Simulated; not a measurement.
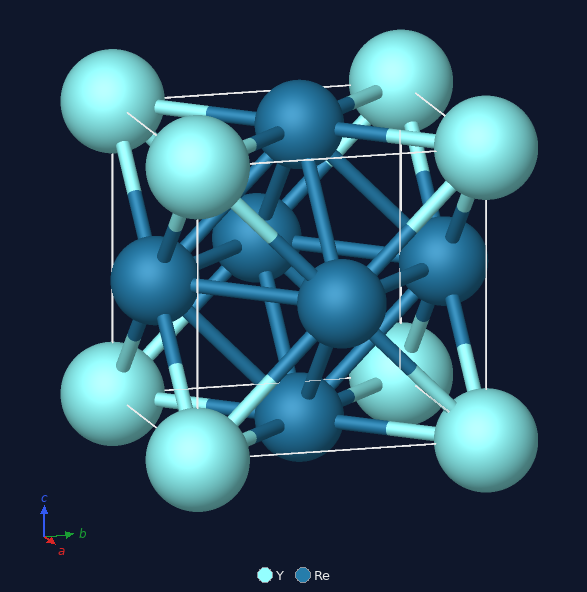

Ball-and-stick drawing of the structure, looking slightly off an axis. The wireframe shows the conventional unit cell.

YRe3, Cu₃Au (L1₂) type, space group Pm-3m (No. 221), a = 4.114 Å, b = 4.114 Å, c = 4.114 Å, α = 90.00°, β = 90.00°, γ = 90.00°. Provenance: a structure type filled with these elements by a generator (whether the compound takes this form wasn't checked). Earlier steps of the study, as a rule a relaxation of our own, may have changed the cell and positions, so they can lie some per cent off the listed ones. It was run through an electronic-structure code as a DFT input.

This one geometry was computed with an electronic-structure code (DFT, plane waves, PAW) at five levels of theory: r2SCAN, PBE, LDA, PBEsol and PBE with spin-orbit coupling.

Which level gives the highest pressure at this volume, and what does that say about its equilibrium volume?

Answer. Highest: PBE with spin-orbit coupling (1.2 GPa), which points to the largest equilibrium volume. Lowest, with the smallest volume: LDA (-11.5 GPa). Levels within 0.5 GPa of each other can't be told apart.

How does the band gap change with the level of theory?

Answer. All levels give a metal.

Collect the results in a table.

Answer.
| level | cutoff (eV) | k-mesh of the run's cell | gap (eV) | pressure (GPa) |
| --- | --- | --- | --- | --- |
| r2SCAN | 500 | 8×8×8 | metal | -2.8 |
| PBE | 420 | 8×8×8 | metal | 0.0 |
| LDA | 420 | 8×8×8 | metal | -11.5 |
| PBEsol | 420 | 8×8×8 | metal | -7.2 |
| PBE with spin-orbit coupling | 420 | 8×8×8 | metal | 1.2 |

Gaps are taken on the k-mesh, the band path or extra points of each run.

Wall-clock times with 4 atoms in the input: PBEsol single point, 2.6 s; LDA single point, 2.7 s; r2SCAN single point, 6.9 s; PBE single point, 20 s; PBE single point with spin-orbit coupling, 25 s. They ran on 2 threads of Arm Neoverse V2. Launch command: `dft run input.yaml --threads 2 --pin off --max-ram 2662MiB --backend cpu --events-out ev --progress --plain --runs-dir out`. This isn't a like-for-like benchmark. The hosts were shared, and the program was a development build.
